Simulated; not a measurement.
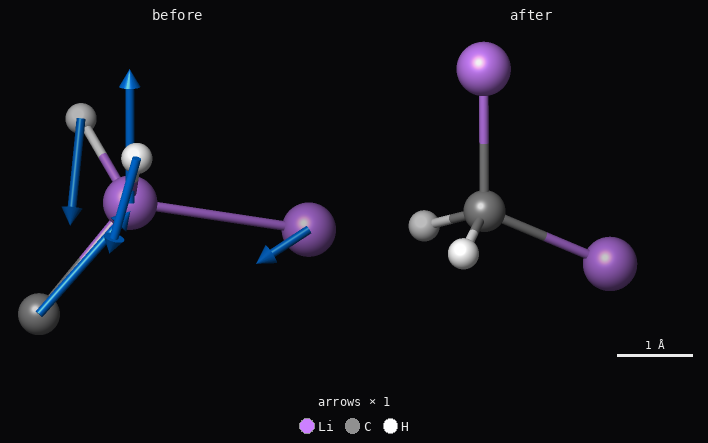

The structure of CH$_{2}$Li$_{2}$ before (left) and after (right) a relaxation, at one scale. The blue arrows give the displacements, at their true length.

Style: ball-and-stick. Shown at a tilt.

All numbers below come from an electronic-structure code, RKS PBE-D4/def2-SVP.

Input
```yaml
crystal:
  periodic: [false, false, false]
  atoms:
    - {symbol: Li, position_ang: [-0.059996, 0.092161, -0.061305]}
    - {symbol: C, position_ang: [-0.987772, -0.965105, 1.261433]}
    - {symbol: Li, position_ang: [2.403159, -0.396584, -0.558890]}
    - {symbol: H, position_ang: [-0.165553, 1.614900, 0.383921]}
    - {symbol: H, position_ang: [-0.860590, -0.042431, -1.428432]}
basis:
  gaussian: {orbitals: def2-SVP}
hamiltonian: {xc: pbe, dispersion: d4}
relax: {f_tol: 0.03, max_steps: 250}
```

Launched with:
```bash
dft run in.yaml --threads 2 --pin off --events-out ev --progress --plain --max-ram 4352MiB
```

Summarise the run.

The energy falls by 215.9 kcal/mol in 16 geometry steps. The largest force component goes from 0.57 to 0.0049 eV/Å. The largest moves after the best rigid fit, 1.85 Å, are those of Li1 and C2. By element the largest moves are C 1.85 Å, Li 1.84 Å, H 1.45 Å. Among the contacts that change: C2–Li3 3.890 → 1.951 Å, C2–H4 2.846 → 1.122 Å, Li1–H4 1.590 → 2.541 Å, Li1–Li3 2.560 → 3.308 Å. New bonds form: C2–H4 (2.85 → 1.12 Å), C2–H5 (2.85 → 1.12 Å), C2–Li3 (3.89 → 1.95 Å). Bonds break: Li1–H4 (1.59 → 2.54 Å), Li1–H5 (1.59 → 2.54 Å).

The run behind this (5 atoms in its input) took 4.7 s (wall time) on 2 threads of AMD EPYC 9B45. The host was shared, so the time is rough. The program was a development build.
